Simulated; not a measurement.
# CH₄GaN: what the fields show

The calculation's input:

```
crystal:
  periodic: [false, false, false]
  atoms:
    - {symbol: C, position_ang: [0.500576, -0.633236, 0.238724]}
    - {symbol: Ga, position_ang: [1.405946, 0.974703, -0.752627]}
    - {symbol: "N", position_ang: [-0.660137, 0.306446, 0.156274]}
    - {symbol: H, position_ang: [-1.514369, -0.088045, -0.228509]}
    - {symbol: H, position_ang: [0.320033, -1.492816, -0.414124]}
    - {symbol: H, position_ang: [0.695618, -0.988181, 1.255003]}
    - {symbol: H, position_ang: [-0.881428, 0.738838, 1.048178]}
basis:
  gaussian:
    orbitals: def2-TZVPD
total_charge: 0
magnetization:
  spin_polarized: false
hamiltonian:
  xc: pbe0
output: {forces: true, orbitals: {seedname: orbitals}}
```

Launched as:

```sh
dft run input.yaml --threads 1 --pin off --max-ram 2610MiB --events-out events.jsonl --progress --plain --runs-dir runs
```

Geometry: B3LYP/6-31G*.

All numbers below come from isolated molecule in a Gaussian basis; Kohn-Sham density functional theory, functional PBE0.

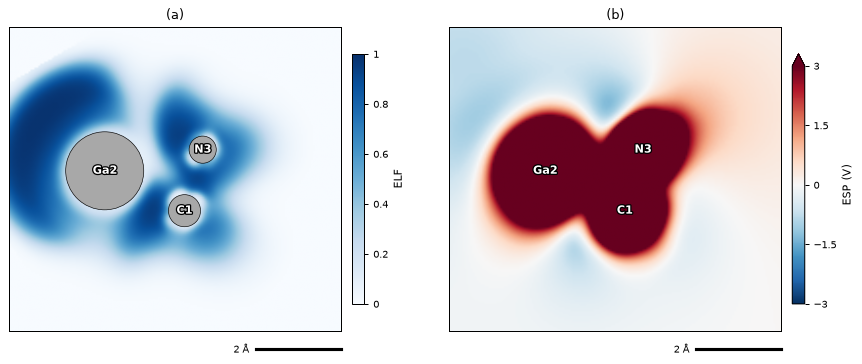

Figure 1. (a) ELF; (b) molecular electrostatic potential on the plane of atoms C1, Ga2 and N3. Grey discs cover the atomic cores in the ELF map.

Describe what can be read from this map.

Answer.
- The section cuts through C, Ga and N sites.
- C–N (1.50 Å): the ELF peaks at about 0.90 between the atoms; a covalent bond.
- C–Ga (2.09 Å): the ELF peaks at about 0.90 in the valence shell of C, 0.7 Å from its nucleus, and is about 0.50 at the midpoint.
- Ga–N (2.35 Å): the ELF peaks at about 0.85 in the valence shell of N, 0.6 Å from its nucleus, and is about 0.20 at the midpoint.
- In this plane, outside the dense part of the molecule, the potential is most negative (−1.3 V) near N3.

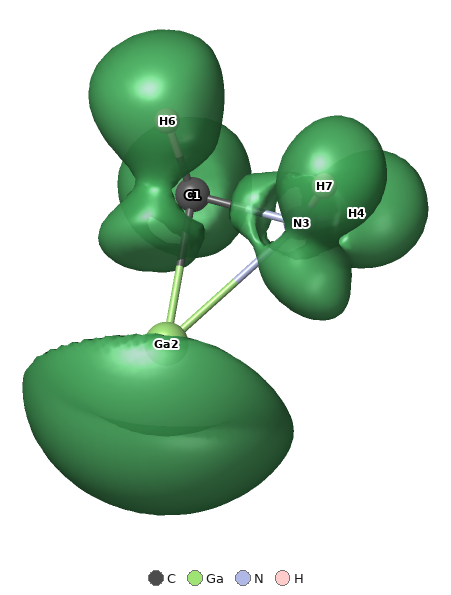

Figure 2. Isosurface of the electron localisation function at 0.75 (green), seen at a tilt. Only the valence region is drawn (cores and ρ < 0.01 e/Å³ removed).

Describe the localisation domains.

Answer. The surface consists of one lobe on Ga, pointing away from the bonds (lone pairs), one joined region spread over several atoms (C, H), in which their bonds and any lone pairs are merged and one joined region spread over several atoms (H, N), in which their bonds and any lone pairs are merged.

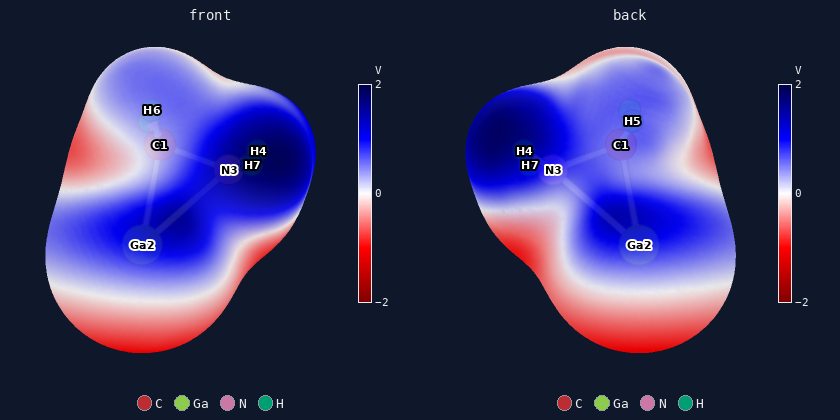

Figure 3. The molecular electrostatic potential painted on the density surface at 0.002 e/bohr³, seen from the front and from behind; the colour scale runs from red (negative) to blue (positive).

Where is the surface potential most negative and most positive?

Answer. The most negative region (about −1.0 V) lies over N3, the most positive (about +1.9 V) over H4 and H7. N3 is a likely acceptor of a hydrogen bond.

How polar is the molecule by this calculation?

Answer. Its dipole moment is 2.13 D.

Run time: the run behind this (7 atoms in its input) needed 13 s on one thread of Intel Xeon at 2.5 GHz (Skylake/Cascade Lake). The host was shared with other jobs. The program was a development build.
